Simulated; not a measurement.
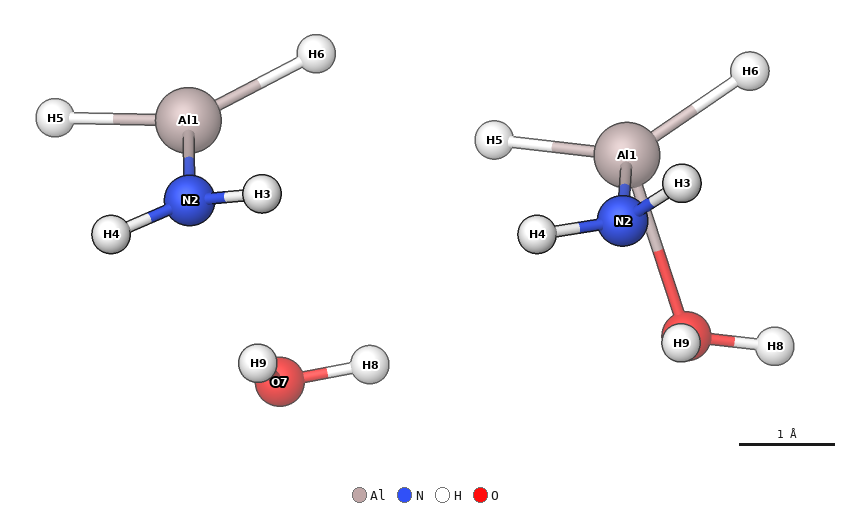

Two geometries of AlNH₆O, drawn at one scale. One is the start of a relaxation, the other its converged end. Style: ball-and-stick. Shown from a free direction.

Computed with RKS PBE0-D4/cc-pVDZ. Set-up: no spin polarisation; force threshold 0.03 eV/Å; at most 50 steps.

Q: Which geometry has the lower energy?

A: The right one is the relaxed one. The run was meant to prepare an end point of a later path (reaction) calculation, from a guessed geometry; whether the relaxed structure still is that end point isn't judged here. The energy falls by 13.7 kcal/mol in 8 accepted moves (9 points after the start). The largest force component goes from 1.4 to 0.013 eV/Å. The line search rejected the trial step at point 8 of the run, counted from 0. O7 moves most after the best rigid fit: 0.52 Å. Largest moves by element: O 0.52 Å, Al 0.40 Å, H 0.33 Å, N 0.23 Å. Some distances before and after: Al1–O7 2.964 → 2.045 Å, Al1–H9 2.689 → 2.143 Å, O7–H9 0.991 → 1.011 Å, Al1–H6 1.588 → 1.603 Å. New bonds form, among them: Al1–O7 (2.96 → 2.05 Å). Among the angles between lasting bonds that change: H8–O7–H9 101.6° → 107.4°, Al1–N2–H3 124.1° → 118.8°, H5–Al1–H6 127.3° → 123.6°.

Limits of the set-up: the start holds two separate molecules, 2.3 Å apart at their closest, whose relative position is a soft coordinate.

Run time: the PBE0-D4/cc-pVDZ relaxation behind this (9 atoms in its input) took 30 s (wall time) on one thread of Arm Neoverse V1, with a peak memory of 0.14 GiB. The command was `dft run input.yaml --threads 1 --pin off --max-ram 2048MiB --backend cpu --events-out ev --progress --plain --runs-dir out`. The host was shared, so the time is rough. The program was a development build.
